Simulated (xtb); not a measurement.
## C4H7O (charge +1): molecular dynamics (part 1 of 4)

C4H7O, charge +1, computed with GFN1-xTB, ALPB solvent chcl3 (xtb 6.7.1).

The geometry is that of the parent species in another charge or spin state. The geometry comes from this level: GFN2-xTB.

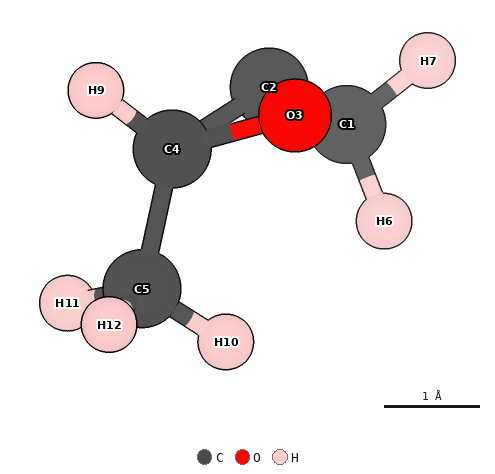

**Figure 1.** The starting structure (ball-and-stick view, seen at a tilt; atoms are numbered from 1 in the order of the input).

The input (mol.json)
```
{"schema_name": "qcschema_molecule", "schema_version": 2, "symbols": ["C", "C", "O", "C", "C", "H", "H", "H", "H", "H", "H", "H"], "geometry": [-2.54636816, 0.67463223, 2.15120753, -1.58801245, -1.27159671, 0.38968042, 0.39081426, -2.88030166, 0.82943859, 0.45617989, -1.38087957, -1.43086283, 2.50280997, 0.59244804, -1.61554576, -1.00202728, 1.62852818, 3.14894513, -3.75690782, -0.20108576, 3.56666909, -3.634926, 2.06938239, 1.10560317, 0.15327569, -2.47769551, -3.14252006, 2.83109319, 1.45915203, 0.21796101, 1.93628898, 2.04623324, -2.95417106, 4.25776083, -0.25879799, -2.26638634], "molecular_charge": 1, "molecular_multiplicity": 1}
```

File input.inp
```
$md
   temp=300
   time=0.3
   step=4
   dump=16
   hmass=4
   shake=2
$opt
   hlow=0.05
   maxdispl=2
$end
```

Hardware: 1 thread of Intel Xeon (Sapphire Rapids), 16 GiB of memory available, shared host.

Launch command:
```bash
xtb mol.json --gfn 1 --omd -I input.inp --alpb chcl3 -P 1 | tee run.log
```

What the program printed
```
* xtb version 6.7.1
   ID    Z sym.   atoms
    1    6 C      1, 2, 4, 5
    2    8 O      3
    3    1 H      6-12

           -------------------------------------------------
          |                Calculation Setup                |
           -------------------------------------------------

          program call               : xtb mol.json --gfn 1 --omd -I input.inp --alpb chcl3 -P 1
          coordinate file            : mol.json
          omp threads                :                     1

           -------------------------------------------------
          |                 G F N 1 - x T B                 |
           -------------------------------------------------

      * Hamiltonian:
        H0-scaling (s, p, d)           1.850000    2.250000    2.000000
        zeta-weighting                 0.000000
      * Dispersion:
        s8                             2.400000
        a1                             0.630000
        a2                             5.000000
        s9                             0.000000
      * Repulsion:
        kExp                           1.500000
        rExp                           1.000000
      * Coulomb:
        alpha                          2.000000
        third order                    atomic
        anisotropic                    false
      * Halogen bond correction:
        rad-scale                      1.300000
        damping                        0.440000

      * Solvation model:               ALPB
        Solvent                        chcl3
        Parameter file                 internal GFN1-xTB/ALPB
        Dielectric constant                4.8100E+00
        Reference state                gsolv [1 M gas/solution]
        Free energy shift                  2.8899E-03 Eh       1.8134E+00 kcal/mol
        Temperature                        3.0000E+02 K
        Density                            1.4900E+00 kg/L
        Solvent mass                       1.1938E+02 g/mol
        Interaction kernel             P16
        Born radius scaling (c1)           1.4984E+00
        Born radii integrator          GBOBC
        Born offset                        0.0000E+00 a0       0.0000E+00 AA
        H-bond correction              false
        Ion screening                  false
        Surface tension                    1.0000E-05 Eh       1.5569E+01 dyn/cm
        Grid points                               230 per atom

          ...................................................
          :                      SETUP                      :
          :.................................................:
          :  # basis functions                  34          :
          :  # atomic orbitals                  34          :
          :  # shells                           24          :
          :  # electrons                        28          :
          :  # halogen bonds                     0          :
          :  max. iterations                   250          :
          :  Hamiltonian                  GFN1-xTB          :
          :  restarted?                      false          :
          :  GBSA solvation                   true          :
          :  PC potential                    false          :
          :  electronic temp.          300.0000000     K    :
          :  accuracy                    1.0000000          :
          :  -> integral cutoff          0.2500000E+02      :
          :  -> integral neglect         0.1000000E-07      :
          :  -> SCF convergence          0.1000000E-05 Eh   :
          :  -> wf. convergence          0.2000000E-04 e    :
          :  Broyden damping             0.4000000          :
          :  net charge                          1          :
          :  unpaired electrons                  0          :
          ...................................................

 iter      E             dE          RMSdq      gap      omega  full diag
   1    -16.4614859 -0.164615E+02  0.789E+00    3.18       0.0  T
   2    -16.5877015 -0.126216E+00  0.463E+00    1.96       1.0  T
   3    -16.5851443  0.255718E-02  0.232E+00    2.40       1.0  T
   4    -16.6036176 -0.184733E-01  0.213E-01    1.90       1.0  T
   5    -16.6040745 -0.456902E-03  0.731E-02    2.03       1.0  T
   6    -16.6041090 -0.345163E-04  0.118E-02    2.02       2.4  T
   7    -16.6041093 -0.315226E-06  0.342E-03    2.02       8.4  T
   8    -16.6041093 -0.142115E-07  0.150E-03    2.02      19.3  T
   9    -16.6041094 -0.169352E-07  0.286E-04    2.02     101.0  T
  10    -16.6041094 -0.567386E-09  0.284E-04    2.02     101.7  T
  11    -16.6041094 -0.985249E-09  0.189E-05    2.02    1527.0  T
  12    -16.6041094 -0.239808E-11  0.113E-05    2.02    2561.1  T

   *** convergence criteria satisfied after 12 iterations ***

         #    Occupation            Energy/Eh            Energy/eV
      -------------------------------------------------------------
         1        2.0000           -0.9350997             -25.4454
       ...           ...                  ...                  ...
         8        2.0000           -0.6568156             -17.8729
         9        2.0000           -0.6441760             -17.5289
        10        2.0000           -0.6208336             -16.8937
        11        2.0000           -0.6053295             -16.4719
        12        2.0000           -0.5878734             -15.9968
        13        2.0000           -0.5761302             -15.6773
        14        2.0000           -0.5646019             -15.3636 (HOMO)
        15                         -0.4901935             -13.3388 (LUMO)
        16                         -0.2332936              -6.3482
        17                         -0.2171199              -5.9081
        18                         -0.1857529              -5.0546
        19                         -0.1760493              -4.7905
       ...                                ...                  ...
        34                          0.3890087              10.5855
      -------------------------------------------------------------
                  HL-Gap            0.0744084 Eh            2.0248 eV
             Fermi-level           -0.5273977 Eh          -14.3512 eV

 SCC (total)                   0 d,  0 h,  0 min,  0.008 sec
 SCC setup                      ...        0 min,  0.000 sec (  3.483%)
 Dispersion                     ...        0 min,  0.000 sec (  0.437%)
 classical contributions        ...        0 min,  0.000 sec (  0.140%)
 integral evaluation            ...        0 min,  0.002 sec ( 22.224%)
 iterations                     ...        0 min,  0.002 sec ( 28.585%)
 molecular gradient             ...        0 min,  0.004 sec ( 43.923%)
 printout                       ...        0 min,  0.000 sec (  1.099%)

         :::::::::::::::::::::::::::::::::::::::::::::::::::::
         ::                     SUMMARY                     ::
         :::::::::::::::::::::::::::::::::::::::::::::::::::::
         :: total energy             -16.419448158856 Eh    ::
         :: total w/o Gsasa/hb       -16.416476168597 Eh    ::
         :: gradient norm              0.139791422802 Eh/a0 ::
         :: HOMO-LUMO gap              2.024754683700 eV    ::
         ::.................................................::
         :: SCC energy               -16.604109361540 Eh    ::
         :: -> electrostatic           0.157203904966 Eh    ::
         :: -> Gsolv                  -0.077057050378 Eh    ::
         ::    -> Gelec               -0.074085060119 Eh    ::
         ::    -> Gsasa               -0.005861843009 Eh    ::
         ::    -> Ghb                  0.000000000000 Eh    ::
         ::    -> Gshift               0.002889852750 Eh    ::
         :: repulsion energy           0.188079951854 Eh    ::
         :: dispersion energy         -0.003418749170 Eh    ::
         :: halogen bond corr.         0.000000000000 Eh    ::
         :: add. restraining           0.000000000000 Eh    ::
         :: total charge               1.000000000000 e     ::
         :::::::::::::::::::::::::::::::::::::::::::::::::::::

      -----------------------------------------------------------
     |                   =====================                   |
     |                        A N C O P T                        |
     |                   =====================                   |
     |               Approximate Normal Coordinate               |
     |                Rational Function Optimizer                |
      -----------------------------------------------------------
      -----------------------------------------------------------
     |                   =====================                   |
     |                        A N C O P T                        |
     |                   =====================                   |
     |               Approximate Normal Coordinate               |
     |                Rational Function Optimizer                |
      -----------------------------------------------------------

          ...................................................
          :                      SETUP                      :
          :.................................................:
          :   optimization level             loose          :
          :   max. optcycles                   200          :
          :   ANC micro-cycles                  20          :
          :   degrees of freedom                30          :
          :.................................................:
          :   RF solver                   davidson          :
          :   write xtbopt.log                true          :
          :   linear?                        false          :
          :   energy convergence         0.5000000E-04 Eh   :
          :   grad. convergence          0.4000000E-02 Eh/α :
          :   maxmium RF displ.          2.0000000          :
          :   Hlow (freq-cutoff)         0.5000000E-01      :
          :   Hmax (freq-cutoff)         5.0000000          :
          :   S6 in model hess.         20.0000000          :
          ...................................................

generating ANC from exact Hessian ...
Using Lindh-Hessian (1995)
 Shifting diagonal of input Hessian by    4.3279621810647304E-002
 Lowest  eigenvalues of input Hessian
    0.000000    0.000000    0.000000    0.000000    0.000000    0.000000
    0.050000    0.050206    0.053929    0.078203    0.084676    0.090029
    0.103217    0.105363    0.120148    0.144752    0.147871    0.165601
 Highest eigenvalues
    1.162174    1.181054    1.260643    1.332927    1.453391    2.002699

........................................................................
.............................. CYCLE    1 ..............................
........................................................................

 iter      E             dE          RMSdq      gap      omega  full diag
   1    -16.6041094 -0.166041E+02  0.232E-07    2.02       0.0  T
   2    -16.6041094  0.248690E-13  0.908E-08    2.02  100000.0  T
   3    -16.6041094 -0.710543E-14  0.441E-08    2.02  100000.0  T
     SCC iter.                  ...        0 min,  0.001 sec
     gradient                   ...        0 min,  0.004 sec
 * total energy  :   -16.4194482 Eh     change       -0.1534772E-11 Eh
   gradient norm :     0.1397915 Eh/α   predicted     0.0000000E+00 (-100.00%)
   displ. norm   :     0.2380482 α      lambda       -0.2544450E-01
   maximum displ.:     0.1274761 α      in ANC's #17, #20, #18, ...

........................................................................
.............................. CYCLE    2 ..............................
........................................................................

 iter      E             dE          RMSdq      gap      omega  full diag
   1    -16.6322101 -0.166322E+02  0.120E-01    2.76       0.0  T
   2    -16.6323358 -0.125748E-03  0.591E-02    2.71       1.0  T
   3    -16.6323390 -0.316389E-05  0.334E-02    2.72       1.0  T
   4    -16.6323391 -0.165426E-06  0.339E-03    2.71       8.5  T
   5    -16.6323392 -0.189363E-07  0.128E-03    2.71      22.6  T
   6    -16.6323392 -0.367571E-08  0.329E-04    2.71      87.7  T
   7    -16.6323392 -0.818602E-09  0.648E-05    2.71     445.7  T
   8    -16.6323392 -0.128573E-10  0.713E-06    2.71    4047.9  T
     SCC iter.                  ...        0 min,  0.001 sec
     gradient                   ...        0 min,  0.004 sec
 * total energy  :   -16.4389946 Eh     change       -0.1954646E-01 Eh
   gradient norm :     0.0825207 Eh/α   predicted    -0.1344318E-01 ( -31.22%)
   displ. norm   :     0.2937078 α      lambda       -0.1765813E-01
   maximum displ.:     0.1231655 α      in ANC's #1, #20, #18, ...

........................................................................
.............................. CYCLE    3 ..............................
........................................................................

 iter      E             dE          RMSdq      gap      omega  full diag
   1    -16.6555475 -0.166555E+02  0.185E-01    3.59       0.0  T
   2    -16.6559148 -0.367270E-03  0.844E-02    3.50       1.0  T
   3    -16.6559234 -0.857266E-05  0.477E-02    3.51       1.0  T
   4    -16.6559234 -0.575572E-07  0.657E-03    3.51       4.4  T
   5    -16.6559236 -0.161763E-06  0.167E-03    3.51      17.3  T
   6    -16.6559236 -0.113358E-07  0.706E-04    3.51      40.9  T
   7    -16.6559236 -0.133033E-08  0.586E-05    3.51     492.8  T
   8    -16.6559236 -0.693490E-11  0.622E-06    3.51    4638.7  T
     SCC iter.                  ...        0 min,  0.001 sec
     gradient                   ...        0 min,  0.004 sec
 * total energy  :   -16.4485099 Eh     change       -0.9515288E-02 Eh
   gradient norm :     0.0285212 Eh/α   predicted    -0.9590694E-02 (   0.79%)
   displ. norm   :     0.1446739 α      lambda       -0.1866157E-02
   maximum displ.:     0.0951058 α      in ANC's #1, #2, #6, ...

........................................................................
.............................. CYCLE    4 ..............................
........................................................................

 iter      E             dE          RMSdq      gap      omega  full diag
   1    -16.6564779 -0.166565E+02  0.295E-02    3.57       0.0  T
   2    -16.6564925 -0.145566E-04  0.139E-02    3.58       2.1  T
   3    -16.6564929 -0.357303E-06  0.756E-03    3.58       3.8  T
   4    -16.6564929 -0.630660E-08  0.288E-03    3.58      10.0  T
   5    -16.6564929 -0.162213E-07  0.587E-04    3.58      49.2  T
   6    -16.6564929 -0.496186E-09  0.199E-04    3.58     145.3  T
   7    -16.6564929 -0.862812E-10  0.239E-05    3.58    1209.5  T
     SCC iter.                  ...        0 min,  0.001 sec
     gradient                   ...        0 min,  0.004 sec
 * total energy  :   -16.4500074 Eh     change       -0.1497534E-02 Eh
   gradient norm :     0.0137050 Eh/α   predicted    -0.9526072E-03 ( -36.39%)
   displ. norm   :     0.3422690 α      lambda       -0.2681342E-02
   maximum displ.:     0.2463017 α      in ANC's #1, #2, #6, ...

........................................................................
.............................. CYCLE    5 ..............................
........................................................................

 iter      E             dE          RMSdq      gap      omega  full diag
   1    -16.6573614 -0.166574E+02  0.402E-02    3.66       0.0  T
   2    -16.6573785 -0.171012E-04  0.234E-02    3.67       1.2  T
   3    -16.6573796 -0.105598E-05  0.123E-02    3.67       2.3  T
   4    -16.6573796 -0.174501E-07  0.406E-03    3.67       7.1  T
   5    -16.6573796 -0.328940E-07  0.837E-04    3.67      34.5  T
   6    -16.6573796 -0.865342E-09  0.985E-05    3.67     293.0  T
   7    -16.6573796 -0.310578E-10  0.302E-05    3.67     956.0  T
     SCC iter.                  ...        0 min,  0.001 sec
     gradient                   ...        0 min,  0.004 sec
 * total energy  :   -16.4518445 Eh     change       -0.1837031E-02 Eh
   gradient norm :     0.0123950 Eh/α   predicted    -0.1497726E-02 ( -18.47%)
   displ. norm   :     0.3126245 α      lambda       -0.1424590E-02
   maximum displ.:     0.2418049 α      in ANC's #1, #2, #4, ...

........................................................................
.............................. CYCLE    6 ..............................
........................................................................
```

Time and hardware: the xtb run behind this (12 atoms in its input) took 0.64 s (wall time) on one thread of Intel Xeon Platinum 8488C (Sapphire Rapids). The machine was shared, so the time is rough.
